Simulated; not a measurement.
# Zr2CO2 MXene, 4 layers (80 atoms): cheaper and dearer calculations compared

Aim: see how far forces, energy and gap of Zr2CO2 MXene, 4 layers (80 atoms) move when the settings change, and what each change costs. A setting counts as converged where the r.m.s. difference of forces stays under 1 % of the r.m.s. force.

Main program and level: unnamed code; Kohn-Sham DFT, PBE+D4, PAW (set soft_2), plane waves.

## (1) Set-up

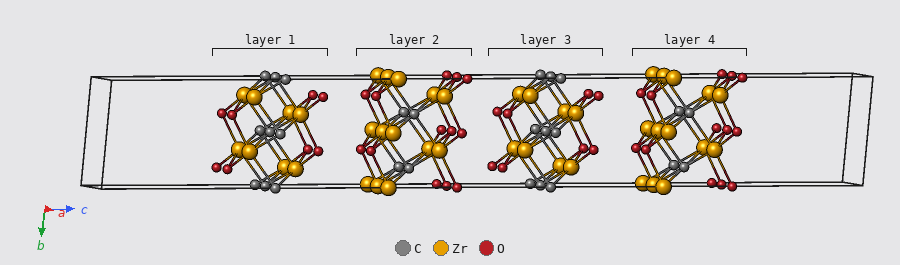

Start, viewed from the side, with the c axis across the page; carbon grey, zirconium orange, oxygen red. Bonds to atoms that aren't drawn are left out. Some periodic images of atoms are drawn too.

The cell holds 80 atoms: 16 C, 32 Zr and 32 O. Its edges and angles: a = 6.752 Å, b = 6.752 Å, c = 40.780 Å, α = 90.0°, β = 90.0°, γ = 120.0°. It derives from Zr2CO2 (Zr2CO2 MXene). 4 layers of Zr2CO2 MXene (a = 3.31 Å), 2 x 2 cells, biaxial strain +2 %, every second layer slid by 0.333 of a1 + 2 a2; facing planes 2.84, 2.72, 2.82 Å apart; 14 Å of vacuum. Regions: layer 1, 20 atoms (4 C, 8 Zr and 8 O); layer 2, 20 atoms (4 C, 8 Zr and 8 O); layer 3, 20 atoms (4 C, 8 Zr and 8 O); layer 4, 20 atoms (4 C, 8 Zr and 8 O). Vacuum lies along c.

Limits known from the start: The cell is under 6 Å thick along two periodic directions, so every atom has periodic images of itself close by, which move with it.

## (2) Plane-wave single point

The first run fixes the reference, at a cutoff of 420 eV.

input.yaml reads:

```yaml
crystal:
  lattice:
    - [6.7524, 0.0, 0.0]
    - [-3.3762, 5.84775, 0.0]
    - [0.0, 0.0, 40.78]
  atoms:
    - { symbol: C, position: [0.00404, 0.00017, 0.22835] }
    - { symbol: Zr, position: [0.16704, 0.33497, 0.26193] }
    - { symbol: Zr, position: [0.33202, 0.1635, 0.19448] }
    - { symbol: O, position: [0.33551, 0.16654, 0.28419] }
    - { symbol: O, position: [0.16881, 0.33586, 0.17151] }
    - { symbol: C, position: [0.00351, 0.50165, 0.2282] }
    - { symbol: Zr, position: [0.16715, 0.83519, 0.26144] }
    - { symbol: Zr, position: [0.33121, 0.66489, 0.19415] }
    - { symbol: O, position: [0.33593, 0.66698, 0.28433] }
    - { symbol: O, position: [0.16337, 0.83428, 0.17136] }
    - { symbol: C, position: [0.49751, 0.99558, 0.2283] }
    - { symbol: Zr, position: [0.6677, 0.33459, 0.26154] }
    - { symbol: Zr, position: [0.83174, 0.16714, 0.19407] }
    - { symbol: O, position: [0.83438, 0.1682, 0.28441] }
    - { symbol: O, position: [0.66602, 0.33446, 0.17153] }
    - { symbol: C, position: [0.49717, 0.49893, 0.22794] }
    - { symbol: Zr, position: [0.66697, 0.83423, 0.26152] }
    - { symbol: Zr, position: [0.83586, 0.66864, 0.19466] }
    - { symbol: O, position: [0.83563, 0.66683, 0.28463] }
    - { symbol: O, position: [0.66606, 0.83417, 0.17211] }
    - { symbol: C, position: [0.16599, 0.33439, 0.41044] }
    - { symbol: Zr, position: [0.33322, 0.66542, 0.44427] }
    - { symbol: Zr, position: [0.50499, 0.50208, 0.37657] }
    - { symbol: O, position: [0.49777, 0.49861, 0.46665] }
    - { symbol: O, position: [0.33488, 0.66765, 0.35418] }
    - { symbol: C, position: [0.16912, 0.83649, 0.41034] }
    - { symbol: Zr, position: [0.33487, 0.16828, 0.44432] }
    - { symbol: Zr, position: [0.49906, 3.0e-05, 0.37668] }
    - { symbol: O, position: [0.50046, 0.0016, 0.4668] }
    - { symbol: O, position: [0.3321, 0.16482, 0.35355] }
    - { symbol: C, position: [0.66777, 0.33457, 0.41046] }
    - { symbol: Zr, position: [0.83189, 0.6645, 0.44395] }
    - { symbol: Zr, position: [0.00231, 0.49905, 0.37638] }
    - { symbol: O, position: [0.0014, 0.50298, 0.46664] }
    - { symbol: O, position: [0.8319, 0.66599, 0.35389] }
    - { symbol: C, position: [0.66632, 0.83347, 0.4104] }
    - { symbol: Zr, position: [0.83351, 0.16744, 0.44408] }
    - { symbol: Zr, position: [0.99968, 0.00104, 0.37694] }
    - { symbol: O, position: [0.00213, 0.00164, 0.46707] }
    - { symbol: O, position: [0.83154, 0.16179, 0.35393] }
    - { symbol: C, position: [0.99981, 0.00213, 0.59003] }
    - { symbol: Zr, position: [0.16633, 0.33536, 0.62304] }
    - { symbol: Zr, position: [0.33231, 0.16612, 0.55683] }
    - { symbol: O, position: [0.3352, 0.16705, 0.64627] }
    - { symbol: O, position: [0.16737, 0.33307, 0.53344] }
    - { symbol: C, position: [0.99978, 0.5004, 0.58992] }
    - { symbol: Zr, position: [0.16479, 0.8338, 0.62335] }
    - { symbol: Zr, position: [0.33586, 0.66663, 0.55621] }
    - { symbol: O, position: [0.33681, 0.66889, 0.64645] }
    - { symbol: O, position: [0.16558, 0.83403, 0.53344] }
    - { symbol: C, position: [0.50258, 0.00105, 0.58997] }
    - { symbol: Zr, position: [0.66503, 0.33369, 0.62305] }
    - { symbol: Zr, position: [0.83208, 0.16468, 0.5566] }
    - { symbol: O, position: [0.83558, 0.16935, 0.64616] }
    - { symbol: O, position: [0.66712, 0.33436, 0.53345] }
    - { symbol: C, position: [0.50152, 0.50295, 0.5899] }
    - { symbol: Zr, position: [0.66344, 0.82998, 0.62355] }
    - { symbol: Zr, position: [0.83071, 0.66557, 0.5564] }
    - { symbol: O, position: [0.83484, 0.66636, 0.64631] }
    - { symbol: O, position: [0.66822, 0.83158, 0.53343] }
    - { symbol: C, position: [0.16745, 0.33622, 0.77226] }
    - { symbol: Zr, position: [0.33213, 0.66539, 0.80531] }
    - { symbol: Zr, position: [0.50275, 0.50396, 0.73857] }
    - { symbol: O, position: [0.50024, 0.49855, 0.82844] }
    - { symbol: O, position: [0.33166, 0.66736, 0.71563] }
    - { symbol: C, position: [0.16723, 0.83144, 0.77171] }
    - { symbol: Zr, position: [0.33325, 0.1654, 0.80581] }
    - { symbol: Zr, position: [0.50025, 0.00085, 0.73901] }
    - { symbol: O, position: [0.50347, 0.0016, 0.82777] }
    - { symbol: O, position: [0.33245, 0.1634, 0.71549] }
    - { symbol: C, position: [0.66784, 0.33524, 0.77208] }
    - { symbol: Zr, position: [0.83275, 0.66953, 0.80525] }
    - { symbol: Zr, position: [0.99857, 0.4995, 0.73818] }
    - { symbol: O, position: [0.99886, 0.49935, 0.82803] }
    - { symbol: O, position: [0.8321, 0.6649, 0.71491] }
    - { symbol: C, position: [0.66912, 0.833, 0.77168] }
    - { symbol: Zr, position: [0.83448, 0.16768, 0.80599] }
    - { symbol: Zr, position: [0.003, 0.00259, 0.73823] }
    - { symbol: O, position: [0.00314, 0.00277, 0.82837] }
    - { symbol: O, position: [0.83331, 0.16641, 0.71548] }
kpoints:
  mp_grid: { grid: [2, 2, 1] }
hamiltonian:
  xc: pbe
  dispersion: d4
scf:
  occupations: { method: fixed }
output:
  forces: true
  populations: true
  dos:
    method: { smearing: { sigma: 0.08 } }
    de: 0.1
    projected:
      site_lists:
        C: [C]
        O: [O]
        Zr: [Zr]
        layer_1: [0, 1, 2, 3, 4, 5, 6, 7, 8, 9, 10, 11, 12, 13, 14, 15, 16, 17, 18, 19]
        layer_2: [20, 21, 22, 23, 24, 25, 26, 27, 28, 29, 30, 31, 32, 33, 34, 35, 36, 37, 38, 39]
        layer_3: [40, 41, 42, 43, 44, 45, 46, 47, 48, 49, 50, 51, 52, 53, 54, 55, 56, 57, 58, 59]
        layer_4: [60, 61, 62, 63, 64, 65, 66, 67, 68, 69, 70, 71, 72, 73, 74, 75, 76, 77, 78, 79]
  eigenvalues: true
  write_density: true
  write_potential: true
  volumetric_format: npy
```

Started as:

```bash
> dft run input.yaml --threads 4 --pin off --max-ram 8192MiB --backend cpu --events-out ev --progress --plain --runs-dir out
```

Numbers of over 12 decimals in the logs are rounded to 6 here.

Output:

```text
Engine: dft, aarch64-unknown-linux-gnu
Pseudopotentials: kind: paw
Pseudopotential: C, paw, valence charge 4, recommended cutoff 420 eV (normal), C.paw
Pseudopotential: Zr, paw, valence charge 12, recommended cutoff 420 eV (normal), Zr.paw
Pseudopotential: O, paw, valence charge 6, recommended cutoff 420 eV (normal), O.paw
[... 5 lines on functional and potentials left out ...]
Crystal: 80 atoms, lattice volume = 1610.253 Å³
Basis set: ecut = 420 eV, 31517 PW (Γ), exchange–correlation on 96×96×576 points (8 copies of the dense FFT grid, shifted against one another)
Bands: 400, of which v1, the nominal top of the filled ones, is band 320 counted from 1 (319 counted from 0)
Symmetry: 1 space group operations
Space group: P1 (ITA 1), of the structure as read, at distance tolerance 1.2e-4 Å
k-points: 4
[... 7 lines on functional and potentials left out ...]
Initial density: superposition of atomic densities (neutral atoms: chi_scale 0, normalization atom), corrected by the library's trained network
Initial wavefunctions: pseudopotential atomic-orbital guess
Functional: x = pbe(κ = 0.804, μ = 0.219515), c = pbe(β = 0.066725)
SCF iter   1: F=—  HF=-156164.602677 eV  |F-HF|=—  |Δ(HF+E_count)|=         —  Δρ=5.62e-3  dr2=8.73e-1  ethr=1.77e-3  ⟨swp⟩=4.0  Hψ=5254  notcnv=0  defer=284
preconditioner: auto → Resta (q_TF=auto, 2.339 Å⁻¹)  ε∞=4.9  [insulator: Δε(μ)=1.066 eV  Ē_g=9.198 eV  n_scr=384 (ndim 8)  ℏωp=18.1 eV  f_vac=0.320  ε∞_Penn≈4.9  vacuum switching on, ρ_ref=6.1e-3 e/Å³]
SCF iter   2: F=—  HF=-156164.475662 eV  |F-HF|=—  |Δ(HF+E_count)|=   1.27e-1  Δρ=2.30e-3  dr2=7.93e-2  ethr=1.36e-4  ⟨swp⟩=2.0  Hψ=2489  notcnv=0  defer=311
SCF iter   3: F=—  HF=-156164.468446 eV  |F-HF|=—  |Δ(HF+E_count)|=   7.22e-3  Δρ=1.21e-3  dr2=2.95e-2  ethr=1.24e-5  ⟨swp⟩=2.2  Hψ=1958  notcnv=0  defer=311
SCF iter   4: F=—  HF=-156164.471025 eV  |F-HF|=—  |Δ(HF+E_count)|=   2.58e-3  Δρ=1.11e-3  dr2=3.12e-2  ethr=4.61e-6  ⟨swp⟩=2.2  Hψ=2095  notcnv=0  defer=312
SCF iter   5: F=—  HF=-156164.467751 eV  |F-HF|=—  |Δ(HF+E_count)|=   3.27e-3  Δρ=1.88e-4  dr2=7.81e-4  ethr=4.61e-6  ⟨swp⟩=2.0  Hψ=1888  notcnv=0  defer=312
SCF iter   6: F=—  HF=-156164.467807 eV  |F-HF|=—  |Δ(HF+E_count)|=   5.51e-5  Δρ=1.67e-4  dr2=6.65e-4  ethr=1.22e-7  ⟨swp⟩=3.0  Hψ=2491  notcnv=0  defer=284
SCF iter   7: F=—  HF=-156164.467735 eV  |F-HF|=—  |Δ(HF+E_count)|=   7.15e-5  Δρ=5.75e-5  dr2=9.56e-5  ethr=1.04e-7  ⟨swp⟩=2.0  Hψ=1981  notcnv=0  defer=284
SCF iter   8: F=—  HF=-156164.467383 eV  |F-HF|=—  |Δ(HF+E_count)|=   3.52e-4  Δρ=1.54e-5  dr2=7.85e-6  ethr=1.49e-8  ⟨swp⟩=2.0  Hψ=2360  notcnv=0  defer=284
SCF iter   9: F=—  HF=-156164.467384 eV  |F-HF|=—  |Δ(HF+E_count)|=   1.29e-6  Δρ=1.70e-5  dr2=6.97e-6  ethr=1.23e-9  ⟨swp⟩=2.2  Hψ=2082  notcnv=0  defer=284
SCF iter  10: F=—  HF=-156164.467383 eV  |F-HF|=—  |Δ(HF+E_count)|=   8.56e-7  Δρ=6.18e-6  dr2=9.76e-7  ethr=1.09e-9  ⟨swp⟩=2.2  Hψ=2079  notcnv=0  defer=284
SCF iter  11: F=—  HF=-156164.467383 eV  |F-HF|=—  |Δ(HF+E_count)|=   9.66e-8  Δρ=2.81e-6  dr2=1.97e-7  ethr=1.53e-10  ⟨swp⟩=2.5  Hψ=2183  notcnv=0  defer=284
SCF iter  12: F=-156164.467383 eV  HF=-156164.467383 eV  |F-HF|=6.49e-9  |Δ(HF+E_count)|=   1.80e-8  Δρ=9.43e-7  dr2=2.40e-8  ethr=1.56e-11  ⟨swp⟩=20.0  Hψ=13973  notcnv=0
SCF 1 converged in 12 iterations: F = -156164.467383 eV  dr2 = 2.40e-8
  greatest PAW one-centre occupation: 0.995 electrons in one spin orbital (limit 2), on the Zr atom at site 6 (counted from 0), in its partial waves of l = 0
WARN: The output density's exchange-correlation potential varies sharply where the density is thin. Do not read a vacuum level from v_tot or v_xc, or from such a field of the output density. On a cell that repeats whose density bears no net charge and no dipole along the vacuum's axis use v_es (v_loc + v_h of the components); [...]
SCF converged after 12 iterations
Free energy (F): -156164.467383 eV
Harris-Foulkes:  -156164.467383 eV  (|F-HF|=6.49e-9)
Internal energy: -156164.467383 eV  (E = F + TS)
E sigma→0 (E₀):  -156164.467383 eV
Fermi energy:    6.056182 eV
--- Per-component energies (eV) ---
  E_band       = -6780.620917
  E_kinetic    = 17631.474288
  E_local      = -553665.866777  (includes V_loc(G=0)·N_el)
  E_nonlocal   = 4403.883625
  E_hartree    = 269353.719887
  E_xc         = -8330.387730
  E_vxc        = -10108.147728  (∫ρ·V_xc dr)
  E_paw        = -101119.052880  (= ΣΔE_a)
  E_vpaw       = -3749.490676  (= ΣTr[D̂ρ^β])
  E_aug_tail   = 0.078310  (compensation charges beyond the density's cutoff)
  E_ewald      = 215575.582863
  E_disp       = -13.898969  (pairwise vdW)
  E_smearing   = -0.000000  (= −TS)
  E_closure    = -0.000000  (closes the sum)
  Σ components = -156164.467383   (vs F -156164.467383, Δ=0.00e0)
--- Forces (eV/Å), atoms counted from 1 ---
  atom   1  C     -0.22835899    -0.05460550    -0.19784018
  atom   2  Zr     0.16060545     0.01347821     0.56271692
  atom   3  Zr    -0.11525885     0.36633994    -0.64921768
  atom   4  O     -0.04132284     0.09689526    -0.70294513
  atom   5  O     -0.12852471    -0.22629803     0.62916774
  atom   6  C     -0.23368613    -0.14393677    -0.19770229
  atom   7  Zr     0.08637382    -0.05363047     0.85791700
  atom   8  Zr     0.19183622    -0.04898235    -0.49002166
  atom   9  O     -0.02247834    -0.00957825    -0.69351065
  atom  10  O      0.16214439    -0.06026402     0.61007852
  atom  11  C      0.11792023     0.37192222    -0.27270353
  atom  12  Zr    -0.08439730     0.02273269     0.77750818
  atom  13  Zr     0.06451769     0.03357531    -0.59525470
  atom  14  O     -0.02789120    -0.03671904    -0.82730504
[...]
atom  79  O     -0.08063350    -0.13162421    -0.57857847
  atom  80  O      0.06708816    -0.00326949     0.93852723
  max |Σ_I F_I| component: 4.42e-5 eV/Å
--- Band table (eV) ---
  k-point 0: bands = ["-42.9006", "-42.8813", "-42.8694", "-42.8532", [... 384 levels ...], "10.0662", "10.0719", "10.0728", "10.0864", "10.0972", "10.1022", "10.1085", "10.1150", "10.1204", "10.1246", "10.1299", "10.1769"]
[...]
--- Löwdin populations: 80 sites ---
  site symbol       q [e]
     0      C      4.9246
     1     Zr     10.8075
     2     Zr     10.8013
[...]
79      O      6.6452
  spilling = 0.004092 (of n_electrons = 640.000000)
```

Elapsed: 3.3 min, on 4 threads of Arm Neoverse V1, shared host; peak memory 6.5 GiB; 13 min of CPU time.

The column dr2 measures how far the density is from self-consistency, as an energy; F and HF (Harris–Foulkes) agree once it is small.

The program notes that it cut back its work space to fit the memory limit and the exchange-correlation potential is rough where the density is thin.

Numbers from this run:

```
free energy                                      : -156164.4674 eV
free energy per atom                             : -1952.0558 eV/atom
SCF cycles                                       : 12
r.m.s. force component                           : 0.4165 eV/Å
longest force                                    : 1.24 eV/Å
Fermi energy                                     : 6.056 eV
gap (highest filled to lowest empty level) : 0.8158 eV
potential in mid-vacuum, over the Fermi level    : 5.417 eV
potential 4.5 Å over the upper face              : 5.401 eV
potential 4.5 Å under the lower face             : 5.437 eV
spilling of the projection                       : 0.004092
```

The r.m.s. force component of 0.42 eV/Å sets the scale for the differences below.

## (3) Cutoff 600 eV

A higher cutoff tests whether the basis of the reference is converged. It goes from 420 to 600 eV.

Changes to input.yaml since step 2:

```diff
@@ -18,3 +18,3 @@
   dos:
-    method: { smearing: { sigma: 0.08 } }
+    method: { smearing: { sigma: 0.15 } }
     de: 0.1
@@ -30,4 +30,3 @@
   eigenvalues: true
-  write_density: true
-  write_potential: true
-  volumetric_format: npy
+basis:
+  ecutwfc: "600 eV"
```

Output:

```text
[...]
Crystal: 80 atoms, lattice volume = 1610.253 Å³
Basis set: ecut = 600 eV, 53845 PW (Γ), exchange–correlation on 108×108×720 points (8 copies of the dense FFT grid, shifted against one another)
Bands: 400, of which v1, the nominal top of the filled ones, is band 320 counted from 1 (319 counted from 0)
Symmetry: 1 space group operations
[...]
k-points: 4
[...]
SCF iter   1: F=—  HF=-156164.849669 eV  |F-HF|=—  |Δ(HF+E_count)|=         —  Δρ=5.67e-3  dr2=8.81e-1  ethr=1.77e-3  ⟨swp⟩=4.2  Hψ=5443  notcnv=0  defer=284
[...]
SCF iter  11: F=—  HF=-156164.709834 eV  |F-HF|=—  |Δ(HF+E_count)|=   9.20e-8  Δρ=2.73e-6  dr2=1.94e-7  ethr=1.50e-10  ⟨swp⟩=2.8  Hψ=2182  notcnv=0  defer=284
SCF iter  12: F=-156164.709834 eV  HF=-156164.709834 eV  |F-HF|=8.73e-9  |Δ(HF+E_count)|=   1.51e-8  Δρ=9.55e-7  dr2=2.63e-8  ethr=1.56e-11  ⟨swp⟩=15.8  Hψ=8188  notcnv=0
SCF 1 converged in 12 iterations: F = -156164.709834 eV  dr2 = 2.63e-8
[...]
SCF converged after 12 iterations
the last check of whether an eigenvalue changes by more than its tolerance under the output density was not made (no_room)
Free energy (F): -156164.709834 eV
[...]
Internal energy: -156164.709834 eV  (E = F + TS)
E sigma→0 (E₀):  -156164.709834 eV
Fermi energy:    6.056540 eV
[...]
Σ components = -156164.709834   (vs F -156164.709834, Δ=0.00e0)
--- Forces (eV/Å), atoms counted from 1 ---
  atom   1  C     -0.22836814    -0.05448728    -0.19795262
  atom   2  Zr     0.16038091     0.01367715     0.56408996
  atom   3  Zr    -0.11512783     0.36594886    -0.65041672
  atom   4  O     -0.04106842     0.09672602    -0.70333404
[...]
atom  80  O      0.06720335    -0.00309843     0.93897079
  max |Σ_I F_I| component: 2.82e-5 eV/Å
--- Band table (eV) ---
[...]
--- Löwdin populations: 80 sites ---
  site symbol       q [e]
     0      C      4.9244
     1     Zr     10.8078
     2     Zr     10.8015
[...]
79      O      6.6447
  spilling = 0.004110 (of n_electrons = 640.000000)
```

Wall time 5.6 min (4 threads); peak memory 6.8 GiB.

Forces differ from the reference by 0.52 meV/Å r.m.s., 0.13 % of their size, well within a tolerance of 1 %; the energy by -3.0 meV/atom. It took 5.6 min and 12 cycles; the reference's time can't be set against it, since the two runs asked for unlike analyses.

(Part 1 of 3 ends here.)

[Logs are printed without paths, hosts, clocks, repeated set-up lines and the standing remarks that a program may print on its own settings, such as how far it seeks lower states.]

[Hosts, paths, dates, database ids (printed as entryN), source tags and the programs' standing remarks are cut or masked in the printed files.]
